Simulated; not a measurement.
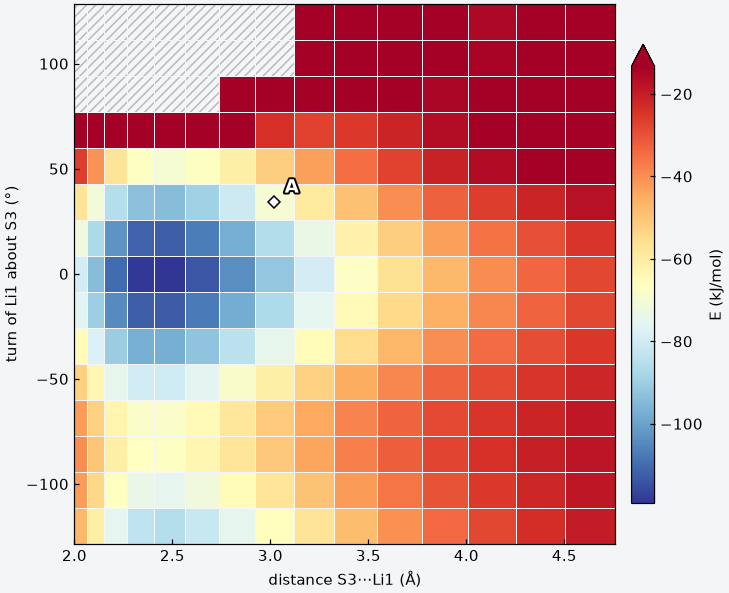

CH4LiS, charge +1. The turn is about an axis along (0.92, 0.36, 0.12) in the frame of the relaxed pair, normal to the line between the partners. Coordinates scanned: (1) distance S3···Li1; (2) turn of Li1 about S3. The grid has 15 × 15 points. At 22 points there is no value (left out of the scan, as a rule where atoms come close). All energies are given in kJ/mol relative to the ion and the molecule far apart, frozen as in the relaxed pair, each in its own basis (no counterpoise correction). Energies and slopes of some neighbouring points disagree (a jump in structure or state, or too coarse a mesh). Method: RHF/def2-SVPD.

In the figure: one coloured cell a grid point, one colour for all values above the top of the scale, hatched blanks where no value was computed, the point A.

### Is A at rest? If not, where is it pushed?

A, at distance S3···Li1 = 3.018 Å, turn of Li1 about S3 = 34.3°, is not a stationary point. The computed force is 55 kJ/mol for each Å towards smaller values of distance S3···Li1 and 1.1 kJ/mol for each degree towards smaller values of turn of Li1 about S3.

Timing: the run behind this (7 atoms in its input) took 4 min of wall time on one thread of Arm Neoverse V2. Command: `dft run input.yaml --threads 1 --pin off --max-ram 2560MiB --backend cpu --events-out ev --progress --plain --runs-dir out`. The host was shared, and the program was a development build.
